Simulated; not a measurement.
## Run report: BH2Cl2F, molecular dynamics (part 1 of 3)

System: BH2Cl2F.
Method: RKS r2SCANh-D4/def2-SVP.

It belongs to a series of runs on one base structure; here: dynamics from the highest image of the converged band. Figures and captions count atoms from 1; the log counts them from 0 in places.

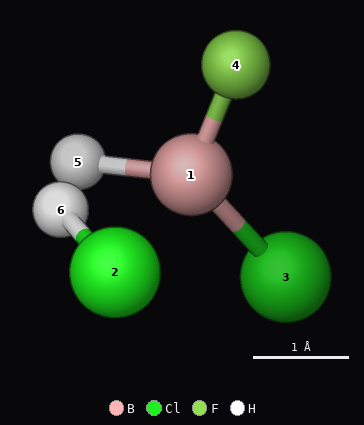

The starting structure (ball-and-stick view, seen at a tilt; atoms are numbered from 1 in the order of the input). Bond lengths as drawn: B–Cl 1.76 Å, B–F 1.32 Å, B–H 1.31 Å and Cl–H 1.54 Å.

Key numbers

- outcome: finished
- mean temperature over the second half: 1504 K
- trajectory: 200 steps, 100 fs
- ensemble: nve
- temperature in the input: 100.0 K
- time step: 0.5 fs
- potential energy (last step): −28459.6592 eV
- mean-field energy (last step): −28459.6334 eV
- largest force (length of the vector) (last step): 0.810 eV/Å
- hardware: 2 threads of Intel Xeon @ 2.50GHz (Skylake/Cascade Lake), 32 GiB of memory available, shared host
- wall time: 6.3 min (CPU time 12 min)
- peak memory: 0.18 GiB

Notes

So short a trajectory is not equilibrated.

The input
```yaml
crystal:
  periodic: [false, false, false]
  atoms:
    - { symbol: B, position_ang: [0.107366, -0.314738, 0.024381] }
    - { symbol: Cl, position_ang: [0.078429, 0.167894, 2.084552] }
    - { symbol: Cl, position_ang: [1.575909, 0.293912, -0.73841] }
    - { symbol: F, position_ang: [-1.08971, -0.03009, -0.462555] }
    - { symbol: H, position_ang: [0.225471, -1.592047, 0.294104] }
    - { symbol: H, position_ang: [0.162735, -1.13163, 1.254228] }
basis:
  gaussian: { orbitals: def2-SVP }
hamiltonian:
  xc: r2scanh
  dispersion: d4
md:
  timestep: 0.5
  n_steps: 200
  ensemble: nve
  temperature: 100.0
  initial_velocities: maxwell_boltzmann
  seed: 7176
```

Launch command:
```bash
dft run input.yaml --threads 2 --pin off --max-ram 3072MiB --backend cpu --events-out ev --progress --plain --runs-dir out
```

The program's output
```
Engine: dft, x86_64-unknown-linux-gnu
Functional definition: r2SCANh
  parameter a = 0.1
  parameter k0 = 0.174
  parameter k1 = 0.065
  parameter a1 = 4.9479
  exchange = (1 - a)*r2scan_x(k0 = k0, k1 = k1, a1 = a1) + a*exact_x
  correlation = r2scan_c
758 factors; integrals over basis functions are off by at most 4.5e-4 eV
mean field evaluation 1: about -28457.8780 eV, gradient 2.4e1 eV
mean field evaluation 2: about -28456.6512 eV, gradient 3.8e1 eV
mean field evaluation 4: about -28458.8447 eV, gradient 5.6e-1 eV
mean field evaluation 8: about -28458.8622 eV, gradient 2.0e-2 eV
mean field -28458.86223385 eV, -1045.8438969844 hartree, gradient 9.2e-6 eV, S^2 0.000000; 0 other end points of the search recorded, 0 dependent functions left out
the calculation of the forces begins
reference -28458.86223965 eV, -1045.8438971974 hartree; 25, 25 occupied and 49, 49 virtual orbitals, 758 factors
md step     0: t =     0.00 fs  T =   100.0 K  F+E_penalty+E_count = -28458.89310470 eV  E_kin = 0.051704 eV  conserved = -28458.84140070 eV  (25 SCF iters)
these checks for a lower state are left out or cut short: starts, cluster_reference, orbital_swaps, neighbouring_geometries, increment
758 factors; integrals over basis functions are off by at most 4.6e-4 eV
mean field evaluation 16: about -28458.8446 eV, gradient 3.5e-1 eV
mean field -28458.86190999 eV, -1045.8438850826 hartree, gradient 9.8e-6 eV, S^2 0.000000; 0 other end points of the search recorded, 0 dependent functions left out
the calculation of the forces begins
reference -28458.86191579 eV, -1045.8438852957 hartree; 25, 25 occupied and 49, 49 virtual orbitals, 758 factors
md step     1: t =     0.50 fs  T =    99.4 K  F+E_penalty+E_count = -28458.89278881 eV  E_kin = 0.051390 eV  conserved = -28458.84139887 eV  (23 SCF iters)
[... from here on the SCF iterations and repeated set-up lines of each step are left out, up to the last step ...]
md step     2: t =     1.00 fs  T =    97.6 K  F+E_penalty+E_count = -28458.89186646 eV  E_kin = 0.050472 eV  conserved = -28458.84139463 eV  (23 SCF iters)
md step     3: t =     1.50 fs  T =    94.8 K  F+E_penalty+E_count = -28458.89040285 eV  E_kin = 0.049014 eV  conserved = -28458.84138840 eV  (23 SCF iters)
md step     4: t =     2.00 fs  T =    91.1 K  F+E_penalty+E_count = -28458.88849486 eV  E_kin = 0.047114 eV  conserved = -28458.84138080 eV  (23 SCF iters)
md step     5: t =     2.50 fs  T =    86.8 K  F+E_penalty+E_count = -28458.88626142 eV  E_kin = 0.044889 eV  conserved = -28458.84137253 eV  (23 SCF iters)
md step     6: t =     3.00 fs  T =    82.1 K  F+E_penalty+E_count = -28458.88383229 eV  E_kin = 0.042468 eV  conserved = -28458.84136432 eV  (23 SCF iters)
md step     7: t =     3.50 fs  T =    77.3 K  F+E_penalty+E_count = -28458.88133667 eV  E_kin = 0.039980 eV  conserved = -28458.84135679 eV  (23 SCF iters)
md step     8: t =     4.00 fs  T =    72.6 K  F+E_penalty+E_count = -28458.87889325 eV  E_kin = 0.037543 eV  conserved = -28458.84135039 eV  (23 SCF iters)
md step     9: t =     4.50 fs  T =    68.2 K  F+E_penalty+E_count = -28458.87660285 eV  E_kin = 0.035257 eV  conserved = -28458.84134540 eV  (23 SCF iters)
md step    10: t =     5.00 fs  T =    64.2 K  F+E_penalty+E_count = -28458.87454414 eV  E_kin = 0.033202 eV  conserved = -28458.84134186 eV  (23 SCF iters)
md step    11: t =     5.50 fs  T =    60.8 K  F+E_penalty+E_count = -28458.87277285 eV  E_kin = 0.031433 eV  conserved = -28458.84133964 eV  (23 SCF iters)
md step    12: t =     6.00 fs  T =    58.0 K  F+E_penalty+E_count = -28458.87132361 eV  E_kin = 0.029985 eV  conserved = -28458.84133850 eV  (23 SCF iters)
md step    13: t =     6.50 fs  T =    55.8 K  F+E_penalty+E_count = -28458.87021389 eV  E_kin = 0.028876 eV  conserved = -28458.84133827 eV  (23 SCF iters)
md step    14: t =     7.00 fs  T =    54.4 K  F+E_penalty+E_count = -28458.86944820 eV  E_kin = 0.028110 eV  conserved = -28458.84133840 eV  (23 SCF iters)
md step    15: t =     7.50 fs  T =    53.5 K  F+E_penalty+E_count = -28458.86902335 eV  E_kin = 0.027685 eV  conserved = -28458.84133882 eV  (23 SCF iters)
md step    16: t =     8.00 fs  T =    53.4 K  F+E_penalty+E_count = -28458.86893150 eV  E_kin = 0.027592 eV  conserved = -28458.84133939 eV  (23 SCF iters)
md step    17: t =     8.50 fs  T =    53.8 K  F+E_penalty+E_count = -28458.86916249 eV  E_kin = 0.027822 eV  conserved = -28458.84134008 eV  (23 SCF iters)
md step    18: t =     9.00 fs  T =    54.9 K  F+E_penalty+E_count = -28458.86970442 eV  E_kin = 0.028363 eV  conserved = -28458.84134096 eV  (23 SCF iters)
md step    19: t =     9.50 fs  T =    56.5 K  F+E_penalty+E_count = -28458.87054312 eV  E_kin = 0.029201 eV  conserved = -28458.84134213 eV  (23 SCF iters)
md step    20: t =    10.00 fs  T =    58.6 K  F+E_penalty+E_count = -28458.87166083 eV  E_kin = 0.030317 eV  conserved = -28458.84134371 eV  (23 SCF iters)
md step    21: t =    10.50 fs  T =    61.3 K  F+E_penalty+E_count = -28458.87303472 eV  E_kin = 0.031689 eV  conserved = -28458.84134569 eV  (25 SCF iters)
md step    22: t =    11.00 fs  T =    64.4 K  F+E_penalty+E_count = -28458.87463641 eV  E_kin = 0.033288 eV  conserved = -28458.84134807 eV  (23 SCF iters)
md step    23: t =    11.50 fs  T =    67.9 K  F+E_penalty+E_count = -28458.87643256 eV  E_kin = 0.035082 eV  conserved = -28458.84135073 eV  (23 SCF iters)
md step    24: t =    12.00 fs  T =    71.6 K  F+E_penalty+E_count = -28458.87838746 eV  E_kin = 0.037034 eV  conserved = -28458.84135334 eV  (23 SCF iters)
md step    25: t =    12.50 fs  T =    75.6 K  F+E_penalty+E_count = -28458.88046817 eV  E_kin = 0.039112 eV  conserved = -28458.84135568 eV  (23 SCF iters)
md step    26: t =    13.00 fs  T =    79.9 K  F+E_penalty+E_count = -28458.88265048 eV  E_kin = 0.041294 eV  conserved = -28458.84135680 eV  (23 SCF iters)
md step    27: t =    13.50 fs  T =    84.3 K  F+E_penalty+E_count = -28458.88492858 eV  E_kin = 0.043572 eV  conserved = -28458.84135635 eV  (23 SCF iters)
md step    28: t =    14.00 fs  T =    88.9 K  F+E_penalty+E_count = -28458.88732288 eV  E_kin = 0.045969 eV  conserved = -28458.84135382 eV  (23 SCF iters)
md step    29: t =    14.50 fs  T =    93.9 K  F+E_penalty+E_count = -28458.88988781 eV  E_kin = 0.048539 eV  conserved = -28458.84134889 eV  (23 SCF iters)
md step    30: t =    15.00 fs  T =    99.4 K  F+E_penalty+E_count = -28458.89271614 eV  E_kin = 0.051375 eV  conserved = -28458.84134155 eV  (23 SCF iters)
md step    31: t =    15.50 fs  T =   105.6 K  F+E_penalty+E_count = -28458.89593846 eV  E_kin = 0.054606 eV  conserved = -28458.84133212 eV  (23 SCF iters)
md step    32: t =    16.00 fs  T =   112.9 K  F+E_penalty+E_count = -28458.89971674 eV  E_kin = 0.058395 eV  conserved = -28458.84132153 eV  (29 SCF iters)
md step    33: t =    16.50 fs  T =   121.7 K  F+E_penalty+E_count = -28458.90423091 eV  E_kin = 0.062920 eV  conserved = -28458.84131084 eV  (29 SCF iters)
md step    34: t =    17.00 fs  T =   132.2 K  F+E_penalty+E_count = -28458.90966103 eV  E_kin = 0.068360 eV  conserved = -28458.84130149 eV  (29 SCF iters)
md step    35: t =    17.50 fs  T =   144.8 K  F+E_penalty+E_count = -28458.91616593 eV  E_kin = 0.074871 eV  conserved = -28458.84129444 eV  (29 SCF iters)
md step    36: t =    18.00 fs  T =   159.7 K  F+E_penalty+E_count = -28458.92386464 eV  E_kin = 0.082574 eV  conserved = -28458.84129075 eV  (29 SCF iters)
md step    37: t =    18.50 fs  T =   177.0 K  F+E_penalty+E_count = -28458.93282180 eV  E_kin = 0.091531 eV  conserved = -28458.84129077 eV  (29 SCF iters)
md step    38: t =    19.00 fs  T =   196.8 K  F+E_penalty+E_count = -28458.94304224 eV  E_kin = 0.101748 eV  conserved = -28458.84129425 eV  (29 SCF iters)
md step    39: t =    19.50 fs  T =   218.9 K  F+E_penalty+E_count = -28458.95447535 eV  E_kin = 0.113175 eV  conserved = -28458.84130035 eV  (29 SCF iters)
md step    40: t =    20.00 fs  T =   243.2 K  F+E_penalty+E_count = -28458.96702826 eV  E_kin = 0.125720 eV  conserved = -28458.84130787 eV  (29 SCF iters)
md step    41: t =    20.50 fs  T =   269.4 K  F+E_penalty+E_count = -28458.98058523 eV  E_kin = 0.139270 eV  conserved = -28458.84131550 eV  (25 SCF iters)
md step    42: t =    21.00 fs  T =   297.3 K  F+E_penalty+E_count = -28458.99502887 eV  E_kin = 0.153707 eV  conserved = -28458.84132221 eV  (29 SCF iters)
md step    43: t =    21.50 fs  T =   326.7 K  F+E_penalty+E_count = -28459.01025830 eV  E_kin = 0.168931 eV  conserved = -28458.84132696 eV  (29 SCF iters)
md step    44: t =    22.00 fs  T =   357.6 K  F+E_penalty+E_count = -28459.02620255 eV  E_kin = 0.184873 eV  conserved = -28458.84132950 eV  (29 SCF iters)
md step    45: t =    22.50 fs  T =   389.7 K  F+E_penalty+E_count = -28459.04282521 eV  E_kin = 0.201495 eV  conserved = -28458.84133054 eV  (28 SCF iters)
md step    46: t =    23.00 fs  T =   423.2 K  F+E_penalty+E_count = -28459.06011913 eV  E_kin = 0.218789 eV  conserved = -28458.84133037 eV  (28 SCF iters)
md step    47: t =    23.50 fs  T =   457.9 K  F+E_penalty+E_count = -28459.07809705 eV  E_kin = 0.236767 eV  conserved = -28458.84133038 eV  (28 SCF iters)
md step    48: t =    24.00 fs  T =   494.0 K  F+E_penalty+E_count = -28459.09677392 eV  E_kin = 0.255443 eV  conserved = -28458.84133127 eV  (28 SCF iters)
md step    49: t =    24.50 fs  T =   531.5 K  F+E_penalty+E_count = -28459.11615024 eV  E_kin = 0.274815 eV  conserved = -28458.84133477 eV  (28 SCF iters)
md step    50: t =    25.00 fs  T =   570.3 K  F+E_penalty+E_count = -28459.13619196 eV  E_kin = 0.294851 eV  conserved = -28458.84134126 eV  (28 SCF iters)
md step    51: t =    25.50 fs  T =   610.1 K  F+E_penalty+E_count = -28459.15681865 eV  E_kin = 0.315467 eV  conserved = -28458.84135151 eV  (28 SCF iters)
md step    52: t =    26.00 fs  T =   650.9 K  F+E_penalty+E_count = -28459.17789557 eV  E_kin = 0.336530 eV  conserved = -28458.84136527 eV  (28 SCF iters)
md step    53: t =    26.50 fs  T =   692.1 K  F+E_penalty+E_count = -28459.19923629 eV  E_kin = 0.357855 eV  conserved = -28458.84138162 eV  (28 SCF iters)
md step    54: t =    27.00 fs  T =   733.4 K  F+E_penalty+E_count = -28459.22061672 eV  E_kin = 0.379218 eV  conserved = -28458.84139886 eV  (28 SCF iters)
md step    55: t =    27.50 fs  T =   774.4 K  F+E_penalty+E_count = -28459.24180087 eV  E_kin = 0.400386 eV  conserved = -28458.84141522 eV  (28 SCF iters)
md step    56: t =    28.00 fs  T =   814.5 K  F+E_penalty+E_count = -28459.26256897 eV  E_kin = 0.421140 eV  conserved = -28458.84142889 eV  (28 SCF iters)
md step    57: t =    28.50 fs  T =   853.5 K  F+E_penalty+E_count = -28459.28274790 eV  E_kin = 0.441311 eV  conserved = -28458.84143736 eV  (28 SCF iters)
md step    58: t =    29.00 fs  T =   891.2 K  F+E_penalty+E_count = -28459.30223932 eV  E_kin = 0.460798 eV  conserved = -28458.84144162 eV  (28 SCF iters)
md step    59: t =    29.50 fs  T =   927.5 K  F+E_penalty+E_count = -28459.32101787 eV  E_kin = 0.479578 eV  conserved = -28458.84144025 eV  (25 SCF iters)
md step    60: t =    30.00 fs  T =   962.6 K  F+E_penalty+E_count = -28459.33913643 eV  E_kin = 0.497701 eV  conserved = -28458.84143558 eV  (28 SCF iters)
md step    61: t =    30.50 fs  T =   996.5 K  F+E_penalty+E_count = -28459.35668819 eV  E_kin = 0.515255 eV  conserved = -28458.84143284 eV  (28 SCF iters)
md step    62: t =    31.00 fs  T =  1029.6 K  F+E_penalty+E_count = -28459.37375227 eV  E_kin = 0.532322 eV  conserved = -28458.84143004 eV  (28 SCF iters)
md step    63: t =    31.50 fs  T =  1061.7 K  F+E_penalty+E_count = -28459.39037219 eV  E_kin = 0.548935 eV  conserved = -28458.84143716 eV  (28 SCF iters)
md step    64: t =    32.00 fs  T =  1092.8 K  F+E_penalty+E_count = -28459.40648405 eV  E_kin = 0.565039 eV  conserved = -28458.84144542 eV  (28 SCF iters)
md step    65: t =    32.50 fs  T =  1122.8 K  F+E_penalty+E_count = -28459.42196709 eV  E_kin = 0.580507 eV  conserved = -28458.84146031 eV  (28 SCF iters, 3 dispersion substeps)
md step    66: t =    33.00 fs  T =  1151.1 K  F+E_penalty+E_count = -28459.43663459 eV  E_kin = 0.595161 eV  conserved = -28458.84147390 eV  (28 SCF iters, 3 dispersion substeps)
md step    67: t =    33.50 fs  T =  1177.5 K  F+E_penalty+E_count = -28459.45030536 eV  E_kin = 0.608820 eV  conserved = -28458.84148495 eV  (28 SCF iters, 3 dispersion substeps)
md step    68: t =    34.00 fs  T =  1201.8 K  F+E_penalty+E_count = -28459.46284989 eV  E_kin = 0.621360 eV  conserved = -28458.84149030 eV  (28 SCF iters, 3 dispersion substeps)
md step    69: t =    34.50 fs  T =  1223.8 K  F+E_penalty+E_count = -28459.47423120 eV  E_kin = 0.632744 eV  conserved = -28458.84148681 eV  (28 SCF iters, 3 dispersion substeps)
md step    70: t =    35.00 fs  T =  1243.7 K  F+E_penalty+E_count = -28459.48453937 eV  E_kin = 0.643062 eV  conserved = -28458.84147764 eV  (28 SCF iters, 3 dispersion substeps)
md step    71: t =    35.50 fs  T =  1262.0 K  F+E_penalty+E_count = -28459.49395717 eV  E_kin = 0.652493 eV  conserved = -28458.84146372 eV  (28 SCF iters, 3 dispersion substeps)
md step    72: t =    36.00 fs  T =  1279.0 K  F+E_penalty+E_count = -28459.50273269 eV  E_kin = 0.661285 eV  conserved = -28458.84144785 eV  (28 SCF iters, 3 dispersion substeps)
md step    73: t =    36.50 fs  T =  1295.3 K  F+E_penalty+E_count = -28459.51113040 eV  E_kin = 0.669696 eV  conserved = -28458.84143424 eV  (28 SCF iters, 3 dispersion substeps)
md step    74: t =    37.00 fs  T =  1311.2 K  F+E_penalty+E_count = -28459.51937221 eV  E_kin = 0.677948 eV  conserved = -28458.84142460 eV  (28 SCF iters, 3 dispersion substeps)
md step    75: t =    37.50 fs  T =  1327.1 K  F+E_penalty+E_count = -28459.52759788 eV  E_kin = 0.686177 eV  conserved = -28458.84142064 eV  (28 SCF iters, 3 dispersion substeps)
md step    76: t =    38.00 fs  T =  1343.1 K  F+E_penalty+E_count = -28459.53584180 eV  E_kin = 0.694419 eV  conserved = -28458.84142235 eV  (28 SCF iters, 3 dispersion substeps)
md step    77: t =    38.50 fs  T =  1358.9 K  F+E_penalty+E_count = -28459.54403169 eV  E_kin = 0.702603 eV  conserved = -28458.84142889 eV  (25 SCF iters, 3 dispersion substeps)
md step    78: t =    39.00 fs  T =  1374.3 K  F+E_penalty+E_count = -28459.55200737 eV  E_kin = 0.710569 eV  conserved = -28458.84143787 eV  (28 SCF iters, 3 dispersion substeps)
md step    79: t =    39.50 fs  T =  1388.9 K  F+E_penalty+E_count = -28459.55955984 eV  E_kin = 0.718114 eV  conserved = -28458.84144621 eV  (28 SCF iters, 3 dispersion substeps)
md step    80: t =    40.00 fs  T =  1402.3 K  F+E_penalty+E_count = -28459.56648246 eV  E_kin = 0.725031 eV  conserved = -28458.84145109 eV  (28 SCF iters, 3 dispersion substeps)
md step    81: t =    40.50 fs  T =  1414.1 K  F+E_penalty+E_count = -28459.57261879 eV  E_kin = 0.731168 eV  conserved = -28458.84145091 eV  (28 SCF iters, 3 dispersion substeps)
md step    82: t =    41.00 fs  T =  1424.4 K  F+E_penalty+E_count = -28459.57789605 eV  E_kin = 0.736451 eV  conserved = -28458.84144469 eV  (28 SCF iters, 3 dispersion substeps)
md step    83: t =    41.50 fs  T =  1433.0 K  F+E_penalty+E_count = -28459.58234231 eV  E_kin = 0.740909 eV  conserved = -28458.84143328 eV  (28 SCF iters, 3 dispersion substeps)
md step    84: t =    42.00 fs  T =  1440.2 K  F+E_penalty+E_count = -28459.58607820 eV  E_kin = 0.744659 eV  conserved = -28458.84141907 eV  (28 SCF iters, 3 dispersion substeps)
md step    85: t =    42.50 fs  T =  1446.5 K  F+E_penalty+E_count = -28459.58928490 eV  E_kin = 0.747880 eV  conserved = -28458.84140512 eV  (28 SCF iters, 3 dispersion substeps)
md step    86: t =    43.00 fs  T =  1452.0 K  F+E_penalty+E_count = -28459.59215809 eV  E_kin = 0.750763 eV  conserved = -28458.84139476 eV  (28 SCF iters, 3 dispersion substeps)
md step    87: t =    43.50 fs  T =  1457.3 K  F+E_penalty+E_count = -28459.59485798 eV  E_kin = 0.753468 eV  conserved = -28458.84138995 eV  (27 SCF iters, 3 dispersion substeps)
```
